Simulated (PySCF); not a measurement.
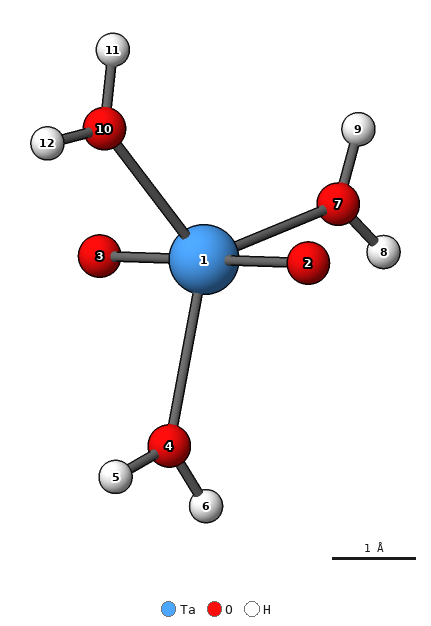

*The structure as given in the input (ball-and-stick view, seen at a tilt; atoms are numbered from 1 in the order of the input). Sticks mark near contacts.*

Bond lengths as drawn: H–O 0.96 Å and O–Ta 1.84 to 2.32 Å.

TaH₆O₅ (charge +4): single-point calculation

The run: single-point calculation of TaH₆O₅ (Ta(O)2(H2O)3), charge +4, multiplicity 2. Method and program: UKS PBE0, Ta def2-SVP with ECP60, O def2-SVP, H def2-SVP; non-relativistic Hamiltonian with a scalar-relativistic core potential; density fitting (PySCF 2.14.0).

Some settings of this run were made unusual or wrong on purpose.

### Input
```python
mol = gto.M(atom='''
Ta     0.00000    -0.00000    -0.00000
O      0.00000     0.00000     1.84342
O     -0.00000    -0.00000    -1.84342
O      2.32035    -0.00003    -0.00000
H      2.88729    -0.77766     0.00000
H      2.88730     0.77759    -0.00000
O     -1.16015     2.00949    -0.00000
H     -0.77017     2.88929    -0.00000
H     -2.11707     2.11168    -0.00000
O     -1.16020    -2.00947     0.00000
H     -2.11711    -2.11164     0.00000
H     -0.77024    -2.88927     0.00000''',
    basis={'Ta': 'def2-SVP', 'O': 'def2-SVP', 'H': 'def2-SVP'},
    ecp={'Ta': 'def2-SVP'},
    charge=4, spin=1)
mf = dft.UKS(mol, xc='PBE0')
mf.grids.atom_grid = (50, 194)  # f atoms: at least (60, 302), unpruned
mf = mf.density_fit()  # Ta def2-universal-JKFIT, O def2-universal-JKFIT, H def2-universal-JKFIT
mf.conv_tol = 1e-08; mf.max_cycle = 100
mf.kernel(dm0)
```

The script is an equivalent of the set-up of the self-consistent field. The run itself was carried out by a driver, which started from the orbitals of the step before it where there was one and computed the further properties.

Launched with:
```bash
OMP_NUM_THREADS=4 python <driver script>
```

### The program's output
```
init E= -423.757207256329
cycle= 1 E= -431.440360481695  delta_E= -7.68  |g|= 2.06  |ddm|= 2.59
  HOMO = -0.912054281666  LUMO = -0.906862558839  gap/eV = 0.14127
cycle= 2 E= -418.697481087919  delta_E= 12.7  |g|= 3.77  |ddm|=  4.7
  HOMO = -1.02214696818  LUMO = -0.956909158104  gap/eV = 1.77521
cycle= 3 E= -432.458818390873  delta_E= -13.8  |g|= 1.42  |ddm|= 4.48
cycle= 4 E= -432.070129892823  delta_E= 0.389  |g|= 1.48  |ddm|=    2
  HOMO = -1.10987741589  LUMO = -1.08028817117  gap/eV = 0.80516
cycle= 5 E= -433.096629795778  delta_E= -1.03  |g|= 0.97  |ddm|= 1.85
  HOMO = -1.08486081808  LUMO = -1.07147289695  gap/eV = 0.36430
cycle= 6 E= -433.47110690526  delta_E= -0.374  |g|= 0.371  |ddm|= 0.671
  HOMO = -1.10806221118  LUMO = -1.09978846363  gap/eV = 0.22514
cycle= 7 E= -433.535427131344  delta_E= -0.0643  |g|= 0.165  |ddm|= 0.451
  HOMO = -1.09962033925  LUMO = -1.0958253919  gap/eV = 0.10327
cycle= 8 E= -433.548216516064  delta_E= -0.0128  |g|= 0.0708  |ddm|=  0.2
  HOMO = -1.11001236837  LUMO = -1.09702097847  gap/eV = 0.35351
cycle= 9 E= -433.550013292619  delta_E= -0.0018  |g|= 0.0679  |ddm|= 0.144
  HOMO = -1.11106332157  LUMO = -1.09556393409  gap/eV = 0.42176
cycle= 10 E= -433.551750960231  delta_E= -0.00174  |g|= 0.0662  |ddm|= 0.156
  HOMO = -1.1121701161  LUMO = -1.09494068096  gap/eV = 0.46884
cycle= 11 E= -433.55312826223  delta_E= -0.00138  |g|= 0.0481  |ddm|= 0.086
  HOMO = -1.11401001716  LUMO = -1.09394757262  gap/eV = 0.54593
...
cycle= 61 E= -433.555343538654  delta_E= 3.79e-07  |g|= 0.000171  |ddm|= 0.00248
  HOMO = -1.12801750141  LUMO = -1.09228450435  gap/eV = 0.97234
cycle= 62 E= -433.555343804263  delta_E= -2.66e-07  |g|= 0.000162  |ddm|= 0.00161
  HOMO = -1.12800587865  LUMO = -1.09228214945  gap/eV = 0.97209
cycle= 63 E= -433.555343879584  delta_E= -7.53e-08  |g|= 0.00022  |ddm|= 0.000562
  HOMO = -1.12805070674  LUMO = -1.09227672011  gap/eV = 0.97346
cycle= 64 E= -433.5553422487  delta_E= 1.63e-06  |g|= 0.000156  |ddm|= 0.01
  HOMO = -1.12805287618  LUMO = -1.09227806766  gap/eV = 0.97348
cycle= 65 E= -433.555341923146  delta_E= 3.26e-07  |g|= 0.000104  |ddm|= 0.00375
  HOMO = -1.12805364777  LUMO = -1.09228573711  gap/eV = 0.97329
cycle= 66 E= -433.555341650984  delta_E= 2.72e-07  |g|= 7.63e-05  |ddm|= 0.00551
  HOMO = -1.12803901539  LUMO = -1.09228895613  gap/eV = 0.97281
cycle= 67 E= -433.555341623412  delta_E= 2.76e-08  |g|= 5.25e-05  |ddm|= 0.00203
  HOMO = -1.12803657736  LUMO = -1.09228955024  gap/eV = 0.97273
cycle= 68 E= -433.555341644121  delta_E= -2.07e-08  |g|= 4.98e-05  |ddm|= 0.000585
  HOMO = -1.12805084116  LUMO = -1.0922876202  gap/eV = 0.97317
cycle= 69 E= -433.555341613612  delta_E= 3.05e-08  |g|= 5.5e-05  |ddm|= 0.000702
  HOMO = -1.12804759447  LUMO = -1.0922889743  gap/eV = 0.97304
cycle= 70 E= -433.555341615252  delta_E= -1.64e-09  |g|= 4.81e-05  |ddm|= 0.000248
  HOMO = -1.12803874764  LUMO = -1.09228771186  gap/eV = 0.97284
```

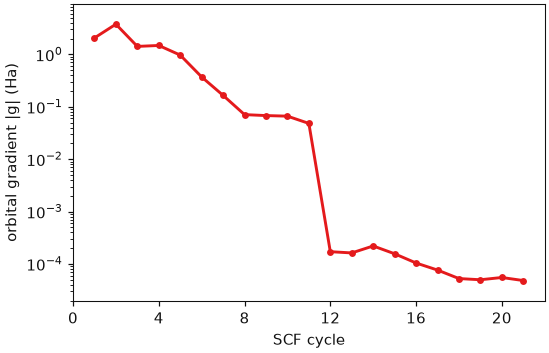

*Convergence of the self-consistent field: orbital gradient |g| against the SCF cycle.*

All cycles printed in the log are drawn one after another.

```
Extra cycle  E= -433.555341607222  delta_E= 8.03e-09  |g|= 0.00025  |ddm|= 0.000421
converged SCF energy = -433.555341607222  <S^2> = 1.3523889  2S+1 = 2.53171
```

### Outcome

```tsv
quantity	value
outcome	converged
total energy	−433.555342 hartree
⟨S²⟩	1.352
largest force (length of the vector)	4.536 eV/Å
hardware	4 threads of AMD EPYC (Zen 3), 32 GiB of memory available, shared host
wall time	24 s (CPU time 95 s)
peak memory	2.8 GiB
```

### Diagnosis

Some settings of this run were drawn to be unusual or wrong. It converged; results that depend on the unusual settings are not reference values. ⟨S²⟩ is 1.35 against 0.75 for a pure state: the solution is spin-contaminated.
